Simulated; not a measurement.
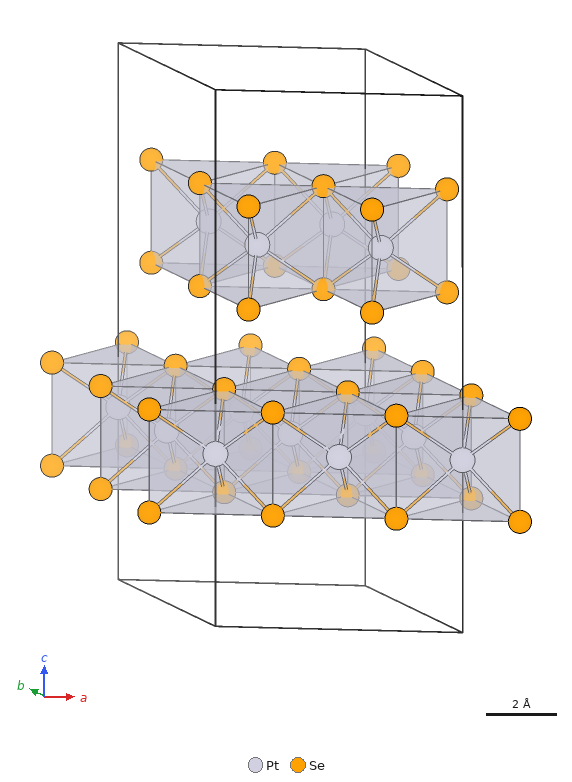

*The starting structure (polyhedral view of the 2 × 2 repeat of the cell, with the vacuum cut short, seen slightly off an axis; polyhedra are completed across the faces of the cell). An atom can appear more than once, as a periodic image.*

# Geometry relaxation, with input and output: PtSe2 (part 1 of 2)

- system: PtSe2 (slab, 6 atoms in the cell)
- method: DFT PBE+D3(BJ), scalar-relativistic, plane waves, PAW, PAW set soft_1, no spin polarisation

The input holds or restrains some coordinates. Forces given for the steps count only the free coordinates.

**What the program printed**
```
Engine: dft, aarch64-unknown-linux-gnu
Pseudopotentials: kind: paw
Pseudopotential: Pt, paw, valence charge 18, recommended cutoff 420 eV (normal), [file]
Pseudopotential: Se, paw, valence charge 16, recommended cutoff 420 eV (normal), [file]
Functional definition: PBE
  parameter kappa = 0.804
  parameter beta = 0.06672455060314922
  exchange = pbe_x(kappa = kappa, mu = beta*pi^2/3)
  correlation = pbe_c(beta = beta)
Crystal: 6 atoms, lattice volume = 259.109 Å³
Basis set: ecut = 420 eV, 5017 PW (Γ), exchange–correlation on 48×48×320 points (8 copies of the dense FFT grid, shifted against one another)
Bands: 60, of which v1, the nominal top of the filled ones, is band 50 counted from 1 (49 counted from 0)
Symmetry: 2 space group operations
Space group: Cm (ITA 8), of the structure as read, at distance tolerance 6.4e-5 Å
k-points: 25 of 81 (time reversal used)
Non-local potential: Pt, projectors of the file, l = 0: 3, l = 1: 2, l = 2: 2, l = 3: 1
Non-local potential: Se, projectors of the file, l = 0: 2, l = 1: 2, l = 2: 3, l = 3: 1
PAW form: soft (Blöchl's): semilocal exchange-correlation on the pseudo side does not see the compensation charge
PAW one-centre angular grid: Pt, 590 points (default); XC on 64 Gauss nodes
PAW one-centre angular grid: Se, 590 points (default); XC on 64 Gauss nodes
Initial density: superposition of atomic densities (neutral atoms: chi_scale 0, normalization atom)
Initial wavefunctions: pseudopotential atomic-orbital guess
Functional: x = pbe(κ = 0.804, μ = 0.2195149727645171), c = pbe(β = 0.06672455060314922)
SCF iter   1: F=—  HF=-46928.907699 eV  |F-HF|=—  |Δ(HF+E_count)|=         —  Δρ=4.50e-2  dr2=6.10e0  ethr=3.10e-3  p=-0.000 e·Å  D=-2.62e-5 V/Å  ΔV_dip=0.00 eV  dr2_dipole=2.34e-7  V_vac-E_F(+/−)=4.59/4.59 eV  ⟨swp⟩=7.6  Hψ=5901  notcnv=0  defer=18
efield: sawtooth ramp at fractional position 0.8562 (placed from the atoms, in the widest stretch of the axis that holds none; the zero of the levels goes with the place), width 0.0400; the density the first Hamiltonian is built on has a dipole p = -0.000 e·Å; the dipole correction subtracts the counter field D = -2.62e-5 V/Å, which shifts the + side's vacuum level by +0.00 eV against the − side's; the planar-averaged density in the ramp window peaks in size at 3.6e-5 e/Å³
preconditioner: auto → LDOS  [metal: Δε(μ)=0.046 eV  Ē_g=9.122 eV  σ=0.100 eV  W_gap=0.25  n_scr=70 (ndim 8)  ℏωp=15.3 eV  f_vac=0.502  D(μ)=3.48/eV (n_scr^D=10)  β→1.0]
SCF iter   2: F=—  HF=-46928.276201 eV  |F-HF|=—  |Δ(HF+E_count)|=   6.31e-1  Δρ=2.29e-2  dr2=1.49e0  ethr=3.10e-3  p=0.000 e·Å  D=1.06e-4 V/Å  ΔV_dip=-0.00 eV  dr2_dipole=3.22e-7  V_vac-E_F(+/−)=4.82/4.82 eV  ⟨swp⟩=2.9  Hψ=3168  notcnv=0  defer=79
SCF iter   3: F=—  HF=-46927.897212 eV  |F-HF|=—  |Δ(HF+E_count)|=   3.79e-1  Δρ=6.57e-3  dr2=1.59e-1  ethr=1.49e-3  p=-0.000 e·Å  D=-3.57e-5 V/Å  ΔV_dip=0.00 eV  dr2_dipole=4.39e-8  V_vac-E_F(+/−)=4.86/4.86 eV  ⟨swp⟩=2.2  Hψ=2897  notcnv=0  defer=91
SCF iter   4: F=—  HF=-46927.861237 eV  |F-HF|=—  |Δ(HF+E_count)|=   3.60e-2  Δρ=1.35e-3  dr2=1.02e-2  ethr=1.59e-4  p=-0.000 e·Å  D=-4.18e-5 V/Å  ΔV_dip=0.00 eV  dr2_dipole=7.61e-7  V_vac-E_F(+/−)=4.82/4.82 eV  ⟨swp⟩=2.0  Hψ=2229  notcnv=0  defer=90
SCF iter   5: F=—  HF=-46927.859385 eV  |F-HF|=—  |Δ(HF+E_count)|=   1.85e-3  Δρ=3.24e-4  dr2=2.67e-4  ethr=1.02e-5  p=-0.000 e·Å  D=-3.61e-5 V/Å  ΔV_dip=0.00 eV  dr2_dipole=1.21e-9  V_vac-E_F(+/−)=4.83/4.83 eV  ⟨swp⟩=2.1  Hψ=1935  notcnv=0  defer=90
SCF iter   6: F=—  HF=-46927.859426 eV  |F-HF|=—  |Δ(HF+E_count)|=   4.11e-5  Δρ=6.98e-5  dr2=2.45e-5  ethr=2.67e-7  p=-0.000 e·Å  D=-1.57e-5 V/Å  ΔV_dip=0.00 eV  dr2_dipole=1.05e-8  V_vac-E_F(+/−)=4.82/4.82 eV  ⟨swp⟩=3.0  Hψ=2634  notcnv=0  defer=90
SCF iter   7: F=—  HF=-46927.859461 eV  |F-HF|=—  |Δ(HF+E_count)|=   3.55e-5  Δρ=1.60e-5  dr2=1.01e-6  ethr=2.45e-8  p=-0.000 e·Å  D=-2.22e-5 V/Å  ΔV_dip=0.00 eV  dr2_dipole=5.88e-11  V_vac-E_F(+/−)=4.82/4.82 eV  ⟨swp⟩=2.0  Hψ=2124  notcnv=0  defer=90
iter 8 did not close the SCF: its close was put off until two iterations running show no level that it waits for move by more than its bar (scf_convergence_deferred on its scf_iter line)
SCF iter   8: F=-46927.859462 eV  HF=-46927.859462 eV  |F-HF|=2.94e-8  |Δ(HF+E_count)|=   4.15e-7  Δρ=3.85e-6  dr2=4.18e-8  ethr=2.25e-10  p=-0.000 e·Å  D=-1.81e-5 V/Å  ΔV_dip=0.00 eV  dr2_dipole=1.08e-10  V_vac-E_F(+/−)=4.82/4.82 eV  ⟨swp⟩=15.2  Hψ=7819  notcnv=0
iter 9 did not close the SCF: its close was put off until two iterations running show no level that it waits for move by more than its bar (scf_convergence_deferred on its scf_iter line)
SCF iter   9: F=-46927.859462 eV  HF=-46927.859462 eV  |F-HF|=8.11e-9  |Δ(HF+E_count)|=   3.98e-8  Δρ=1.05e-6  dr2=4.99e-9  ethr=4.18e-11  p=-0.000 e·Å  D=-1.96e-5 V/Å  ΔV_dip=0.00 eV  dr2_dipole=1.32e-15  V_vac-E_F(+/−)=4.82/4.82 eV  ⟨swp⟩=4.2  Hψ=5532  notcnv=0
SCF iter  10: F=-46927.859462 eV  HF=-46927.859462 eV  |F-HF|=6.48e-10  |Δ(HF+E_count)|=   9.64e-9  Δρ=3.26e-7  dr2=6.32e-10  ethr=4.99e-12  p=-0.000 e·Å  D=-1.91e-5 V/Å  ΔV_dip=0.00 eV  dr2_dipole=2.07e-13  V_vac-E_F(+/−)=4.82/4.82 eV  ⟨swp⟩=4.7  Hψ=4153  notcnv=0
SCF 1 converged in 10 iterations: F = -46927.859462 eV  dr2 = 6.32e-10
  greatest PAW one-centre occupation: 1.000 electrons in one spin orbital (limit 2), on the Pt atom at site 0 (counted from 0), in its partial waves of l = 0
relax step   1: F+E_penalty+E_count = -46927.85946186 eV  Δ(F+E_penalty+E_count) = +0.000e0 eV  max|allowed force component| = 1.291e-1 eV/Å  Δτ_max = 0.0000 Å  (10 SCF iters, dr2 threshold 2.25e-7 eV, accepted)
Initial density: handed on by an earlier stage of this run
Initial wavefunctions: those handed on with the density
iter 1 solved again at ethr=1.53e-4 eV; its pass at ethr=3.10e-3 eV (dr2=1.53e-1 eV) is discarded
SCF iter   1: F=—  HF=-46927.887855 eV  |F-HF|=—  |Δ(HF+E_count)|=         —  Δρ=1.49e-2  dr2=1.52e-1  ethr=1.53e-4  p=0.000 e·Å  D=1.21e-5 V/Å  ΔV_dip=-0.00 eV  dr2_dipole=2.75e-3  V_vac-E_F(+/−)=4.87/4.87 eV  ⟨swp⟩=1.0  Hψ=5710  notcnv=0  defer=90
efield: sawtooth ramp at fractional position 0.8562 (handed on by an earlier solve), width 0.0400; the density the first Hamiltonian is built on has a dipole p = 0.000 e·Å; the dipole correction subtracts the counter field D = 1.21e-5 V/Å, which shifts the + side's vacuum level by -0.00 eV against the − side's; the planar-averaged density in the ramp window peaks in size at 1.9e-5 e/Å³
preconditioner: auto → LDOS  [metal: Δε(μ)=0.073 eV  Ē_g=9.208 eV  σ=0.100 eV  W_gap=0.37  n_scr=70 (ndim 8)  ℏωp=15.3 eV  f_vac=0.512  D(μ)=3.03/eV (n_scr^D=10)  β→1.0]
SCF iter   2: F=—  HF=-46927.879497 eV  |F-HF|=—  |Δ(HF+E_count)|=   8.36e-3  Δρ=2.24e-3  dr2=3.26e-2  ethr=1.52e-4  p=-0.000 e·Å  D=-3.47e-4 V/Å  ΔV_dip=0.01 eV  dr2_dipole=9.26e-3  V_vac-E_F(+/−)=4.87/4.86 eV  ⟨swp⟩=2.0  Hψ=2795  notcnv=0  defer=90
SCF iter   3: F=—  HF=-46927.875076 eV  |F-HF|=—  |Δ(HF+E_count)|=   4.42e-3  Δρ=9.01e-4  dr2=3.17e-3  ethr=3.26e-5  p=0.001 e·Å  D=5.95e-4 V/Å  ΔV_dip=-0.01 eV  dr2_dipole=3.20e-6  V_vac-E_F(+/−)=4.87/4.88 eV  ⟨swp⟩=2.0  Hψ=2654  notcnv=0  defer=90
SCF iter   4: F=—  HF=-46927.874132 eV  |F-HF|=—  |Δ(HF+E_count)|=   9.44e-4  Δρ=2.34e-4  dr2=2.10e-4  ethr=3.17e-6  p=0.001 e·Å  D=5.25e-4 V/Å  ΔV_dip=-0.01 eV  dr2_dipole=4.40e-6  V_vac-E_F(+/−)=4.87/4.88 eV  ⟨swp⟩=2.7  Hψ=2676  notcnv=0  defer=90
SCF iter   5: F=—  HF=-46927.874107 eV  |F-HF|=—  |Δ(HF+E_count)|=   2.48e-5  Δρ=4.91e-5  dr2=1.45e-5  ethr=2.10e-7  p=0.001 e·Å  D=3.80e-4 V/Å  ΔV_dip=-0.01 eV  dr2_dipole=4.14e-6  V_vac-E_F(+/−)=4.87/4.88 eV  ⟨swp⟩=2.7  Hψ=2762  notcnv=0  defer=90
iter 6 did not close the SCF: its close was put off until two iterations running show no level that it waits for move by more than its bar (scf_convergence_deferred on its scf_iter line)
SCF iter   6: F=-46927.874107 eV  HF=-46927.874107 eV  |F-HF|=1.40e-7  |Δ(HF+E_count)|=   9.42e-9  Δρ=1.12e-5  dr2=5.99e-7  ethr=1.04e-9  p=0.001 e·Å  D=4.02e-4 V/Å  ΔV_dip=-0.01 eV  dr2_dipole=6.94e-8  V_vac-E_F(+/−)=4.87/4.88 eV  ⟨swp⟩=12.8  Hψ=8319  notcnv=0
iter 7 did not close the SCF: its close was put off until two iterations running show no level that it waits for move by more than its bar (scf_convergence_deferred on its scf_iter line)
SCF iter   7: F=-46927.874107 eV  HF=-46927.874107 eV  |F-HF|=5.81e-8  |Δ(HF+E_count)|=   4.86e-7  Δρ=3.11e-6  dr2=3.27e-8  ethr=5.99e-10  p=0.001 e·Å  D=3.93e-4 V/Å  ΔV_dip=-0.01 eV  dr2_dipole=5.68e-10  V_vac-E_F(+/−)=4.87/4.88 eV  ⟨swp⟩=6.5  Hψ=6116  notcnv=0
SCF iter   8: F=-46927.874107 eV  HF=-46927.874107 eV  |F-HF|=6.45e-9  |Δ(HF+E_count)|=   6.26e-8  Δρ=1.14e-6  dr2=4.67e-9  ethr=3.27e-11  p=0.001 e·Å  D=3.91e-4 V/Å  ΔV_dip=-0.01 eV  dr2_dipole=8.29e-13  V_vac-E_F(+/−)=4.87/4.88 eV  ⟨swp⟩=3.7  Hψ=4721  notcnv=0
SCF 2 converged in 8 iterations: F = -46927.874107 eV  dr2 = 4.67e-9
  greatest PAW one-centre occupation: 1.000 electrons in one spin orbital (limit 2), on the Pt atom at site 3 (counted from 0), in its partial waves of l = 0
relax step   2: F+E_penalty+E_count = -46927.87410748 eV  Δ(F+E_penalty+E_count) = -1.465e-2 eV  max|allowed force component| = 1.403e-1 eV/Å  Δτ_max = 0.1948 Å  (8 SCF iters, dr2 threshold 1.04e-6 eV, accepted)
SCF iter   1: F=—  HF=-46927.877961 eV  |F-HF|=—  |Δ(HF+E_count)|=         —  Δρ=1.75e-3  dr2=3.52e-3  ethr=1.95e-5  p=0.001 e·Å  D=3.86e-4 V/Å  ΔV_dip=-0.01 eV  dr2_dipole=5.43e-4  V_vac-E_F(+/−)=4.86/4.87 eV  ⟨swp⟩=2.8  Hψ=2673  notcnv=0  defer=90
efield: sawtooth ramp at fractional position 0.8562 (handed on by an earlier solve), width 0.0400; the density the first Hamiltonian is built on has a dipole p = 0.001 e·Å; the dipole correction subtracts the counter field D = 3.86e-4 V/Å, which shifts the + side's vacuum level by -0.01 eV against the − side's; the planar-averaged density in the ramp window peaks in size at 1.4e-5 e/Å³
preconditioner: auto → LDOS  [metal: Δε(μ)=0.072 eV  Ē_g=9.238 eV  σ=0.100 eV  W_gap=0.37  n_scr=70 (ndim 8)  ℏωp=15.3 eV  f_vac=0.512  D(μ)=3.16/eV (n_scr^D=10)  β→1.0]
SCF iter   2: F=—  HF=-46927.877724 eV  |F-HF|=—  |Δ(HF+E_count)|=   2.36e-4  Δρ=2.45e-4  dr2=4.11e-4  ethr=3.52e-6  p=0.000 e·Å  D=2.34e-4 V/Å  ΔV_dip=-0.01 eV  dr2_dipole=7.27e-5  V_vac-E_F(+/−)=4.86/4.86 eV  ⟨swp⟩=2.0  Hψ=2152  notcnv=0  defer=90
SCF iter   3: F=—  HF=-46927.877706 eV  |F-HF|=—  |Δ(HF+E_count)|=   1.82e-5  Δρ=1.10e-4  dr2=5.98e-5  ethr=4.11e-7  p=-0.000 e·Å  D=-1.54e-5 V/Å  ΔV_dip=0.00 eV  dr2_dipole=1.11e-6  V_vac-E_F(+/−)=4.86/4.86 eV  ⟨swp⟩=2.1  Hψ=2329  notcnv=0  defer=90
SCF iter   4: F=-46927.877689 eV  HF=-46927.877690 eV  |F-HF|=4.29e-7  |Δ(HF+E_count)|=   1.65e-5  Δρ=1.66e-5  dr2=1.02e-6  ethr=1.23e-9  p=0.000 e·Å  D=7.35e-5 V/Å  ΔV_dip=-0.00 eV  dr2_dipole=3.36e-8  V_vac-E_F(+/−)=4.86/4.86 eV  ⟨swp⟩=13.3  Hψ=9472  notcnv=0
SCF 3 converged in 4 iterations: F = -46927.877689 eV  dr2 = 1.02e-6
relax step   3: F+E_penalty+E_count = -46927.87768935 eV  Δ(F+E_penalty+E_count) = -3.582e-3 eV  max|allowed force component| = 6.742e-2 eV/Å  Δτ_max = 0.0270 Å  (4 SCF iters, dr2 threshold 1.23e-6 eV, accepted)
SCF iter   1: F=—  HF=-46927.878341 eV  |F-HF|=—  |Δ(HF+E_count)|=         —  Δρ=9.17e-4  dr2=1.32e-3  ethr=9.34e-6  p=0.000 e·Å  D=7.07e-5 V/Å  ΔV_dip=-0.00 eV  dr2_dipole=1.08e-6  V_vac-E_F(+/−)=4.86/4.86 eV  ⟨swp⟩=2.0  Hψ=2635  notcnv=0  defer=90
efield: sawtooth ramp at fractional position 0.8562 (handed on by an earlier solve), width 0.0400; the density the first Hamiltonian is built on has a dipole p = 0.000 e·Å; the dipole correction subtracts the counter field D = 7.07e-5 V/Å, which shifts the + side's vacuum level by -0.00 eV against the − side's; the planar-averaged density in the ramp window peaks in size at 1.3e-5 e/Å³
preconditioner: auto → LDOS  [metal: Δε(μ)=0.078 eV  Ē_g=9.237 eV  σ=0.100 eV  W_gap=0.39  n_scr=70 (ndim 8)  ℏωp=15.3 eV  f_vac=0.512  D(μ)=3.02/eV (n_scr^D=10)  β→1.0]
SCF iter   2: F=—  HF=-46927.878225 eV  |F-HF|=—  |Δ(HF+E_count)|=   1.17e-4  Δρ=1.46e-4  dr2=7.53e-5  ethr=1.32e-6  p=0.000 e·Å  D=3.90e-5 V/Å  ΔV_dip=-0.00 eV  dr2_dipole=7.27e-6  V_vac-E_F(+/−)=4.85/4.85 eV  ⟨swp⟩=2.1  Hψ=2161  notcnv=0  defer=90
SCF iter   3: F=—  HF=-46927.878246 eV  |F-HF|=—  |Δ(HF+E_count)|=   2.17e-5  Δρ=7.21e-5  dr2=2.34e-5  ethr=7.53e-8  p=0.000 e·Å  D=5.92e-5 V/Å  ΔV_dip=-0.00 eV  dr2_dipole=6.51e-7  V_vac-E_F(+/−)=4.85/4.85 eV  ⟨swp⟩=2.2  Hψ=2615  notcnv=0  defer=90
SCF iter   4: F=-46927.878239 eV  HF=-46927.878239 eV  |F-HF|=1.57e-8  |Δ(HF+E_count)|=   7.21e-6  Δρ=6.88e-6  dr2=1.18e-7  ethr=1.05e-9  p=0.000 e·Å  D=2.32e-5 V/Å  ΔV_dip=-0.00 eV  dr2_dipole=3.01e-8  V_vac-E_F(+/−)=4.85/4.85 eV  ⟨swp⟩=11.3  Hψ=9078  notcnv=0
SCF 4 converged in 4 iterations: F = -46927.878239 eV  dr2 = 1.18e-7
relax step   4: F+E_penalty+E_count = -46927.87823918 eV  Δ(F+E_penalty+E_count) = -5.498e-4 eV  max|allowed force component| = 4.602e-3 eV/Å  Δτ_max = 0.0117 Å  (4 SCF iters, dr2 threshold 1.05e-6 eV, accepted)
iter 1 solved again at ethr=1.18e-10 eV; its pass at ethr=3.10e-3 eV (dr2=1.18e-7 eV) is discarded
SCF iter   1: F=—  HF=-46927.878273 eV  |F-HF|=—  |Δ(HF+E_count)|=         —  Δρ=6.87e-6  dr2=1.18e-7  ethr=1.18e-10  p=0.000 e·Å  D=2.32e-5 V/Å  ΔV_dip=-0.00 eV  dr2_dipole=3.01e-8  V_vac-E_F(+/−)=4.85/4.85 eV  ⟨swp⟩=1.0  Hψ=3650  notcnv=0
efield: sawtooth ramp at fractional position 0.8562 (handed on by an earlier solve), width 0.0400; the density the first Hamiltonian is built on has a dipole p = 0.000 e·Å; the dipole correction subtracts the counter field D = 2.32e-5 V/Å, which shifts the + side's vacuum level by -0.00 eV against the − side's; the planar-averaged density in the ramp window peaks in size at 1.3e-5 e/Å³
preconditioner: auto → LDOS  [metal: Δε(μ)=0.076 eV  Ē_g=9.235 eV  σ=0.100 eV  W_gap=0.38  n_scr=70 (ndim 8)  ℏωp=15.3 eV  f_vac=0.512  D(μ)=3.06/eV (n_scr^D=10)  β→1.0]
SCF iter   2: F=—  HF=-46927.878239 eV  |F-HF|=—  |Δ(HF+E_count)|=   3.35e-5  Δρ=3.28e-6  dr2=8.33e-8  ethr=1.18e-10  p=0.000 e·Å  D=4.65e-6 V/Å  ΔV_dip=-0.00 eV  dr2_dipole=1.81e-8  V_vac-E_F(+/−)=4.85/4.85 eV  ⟨swp⟩=2.0  Hψ=2461  notcnv=0
SCF iter   3: F=-46927.878239 eV  HF=-46927.878239 eV  |F-HF|=3.73e-9  |Δ(HF+E_count)|=   9.49e-9  Δρ=8.25e-7  dr2=1.81e-9  ethr=9.00e-12  p=0.000 e·Å  D=7.69e-6 V/Å  ΔV_dip=-0.00 eV  dr2_dipole=1.95e-11  V_vac-E_F(+/−)=4.85/4.85 eV  ⟨swp⟩=5.5  Hψ=7086  notcnv=0
SCF 5 converged in 3 iterations: F = -46927.878239 eV  dr2 = 1.81e-9
relax step   5: F+E_penalty+E_count = -46927.87823926 eV  Δ(F+E_penalty+E_count) = -8.836e-8 eV  max|allowed force component| = 4.586e-3 eV/Å  Δτ_max = 0.0000 Å  (3 SCF iters, accepted)
SCF iter   1: F=—  HF=-46927.878228 eV  |F-HF|=—  |Δ(HF+E_count)|=         —  Δρ=2.37e-4  dr2=4.39e-5  ethr=1.04e-6  p=0.000 e·Å  D=6.84e-6 V/Å  ΔV_dip=-0.00 eV  dr2_dipole=1.15e-9  V_vac-E_F(+/−)=4.85/4.85 eV  ⟨swp⟩=2.0  Hψ=2572  notcnv=0  defer=73
efield: sawtooth ramp at fractional position 0.8562 (handed on by an earlier solve), width 0.0400; the density the first Hamiltonian is built on has a dipole p = 0.000 e·Å; the dipole correction subtracts the counter field D = 6.84e-6 V/Å, which shifts the + side's vacuum level by -0.00 eV against the − side's; the planar-averaged density in the ramp window peaks in size at 1.3e-5 e/Å³
preconditioner: auto → LDOS  [metal: Δε(μ)=0.076 eV  Ē_g=9.236 eV  σ=0.100 eV  W_gap=0.38  n_scr=70 (ndim 8)  ℏωp=15.3 eV  f_vac=0.512  D(μ)=3.04/eV (n_scr^D=10)  β→1.0]
SCF iter   2: F=—  HF=-46927.878187 eV  |F-HF|=—  |Δ(HF+E_count)|=   4.01e-5  Δρ=3.53e-5  dr2=6.49e-6  ethr=4.39e-8  p=0.000 e·Å  D=1.46e-5 V/Å  ΔV_dip=-0.00 eV  dr2_dipole=7.73e-7  V_vac-E_F(+/−)=4.85/4.85 eV  ⟨swp⟩=2.0  Hψ=2940  notcnv=0  defer=73
SCF iter   3: F=—  HF=-46927.878251 eV  |F-HF|=—  |Δ(HF+E_count)|=   6.34e-5  Δρ=1.63e-5  dr2=1.26e-6  ethr=6.49e-9  p=0.000 e·Å  D=7.65e-6 V/Å  ΔV_dip=-0.00 eV  dr2_dipole=3.59e-8  V_vac-E_F(+/−)=4.85/4.85 eV  ⟨swp⟩=2.0  Hψ=2589  notcnv=0  defer=73
SCF iter   4: F=—  HF=-46927.878251 eV  |F-HF|=—  |Δ(HF+E_count)|=   2.94e-7  Δρ=1.97e-6  dr2=1.63e-8  ethr=1.26e-9  p=0.000 e·Å  D=4.14e-6 V/Å  ΔV_dip=-0.00 eV  dr2_dipole=2.59e-9  V_vac-E_F(+/−)=4.85/4.85 eV  ⟨swp⟩=2.1  Hψ=2614  notcnv=0  defer=73
SCF iter   5: F=-46927.878251 eV  HF=-46927.878251 eV  |F-HF|=1.59e-9  |Δ(HF+E_count)|=   2.96e-9  Δρ=6.63e-7  dr2=1.31e-9  ethr=9.00e-12  p=0.000 e·Å  D=3.41e-7 V/Å  ΔV_dip=-0.00 eV  dr2_dipole=2.37e-11  V_vac-E_F(+/−)=4.85/4.85 eV  ⟨swp⟩=10.2  Hψ=6839  notcnv=0
SCF 6 converged in 5 iterations: F = -46927.878251 eV  dr2 = 1.31e-9
relax step   6: F+E_penalty+E_count = -46927.87825055 eV  Δ(F+E_penalty+E_count) = -1.129e-5 eV  max|allowed force component| = 2.004e-3 eV/Å  Δτ_max = 0.0033 Å  (5 SCF iters, accepted)
```

Run time: a run of the PBE+D3(BJ) relaxation behind this (6 atoms in its input) took 4.2 min on one thread of Arm Neoverse V1, with a peak memory of 0.6 GiB. The command was `dft run input.yaml --threads 1 --pin off --max-ram 3072MiB --backend cpu --events-out ev --progress --plain --runs-dir out`. The host was shared, so the time is rough. The program was a development build.
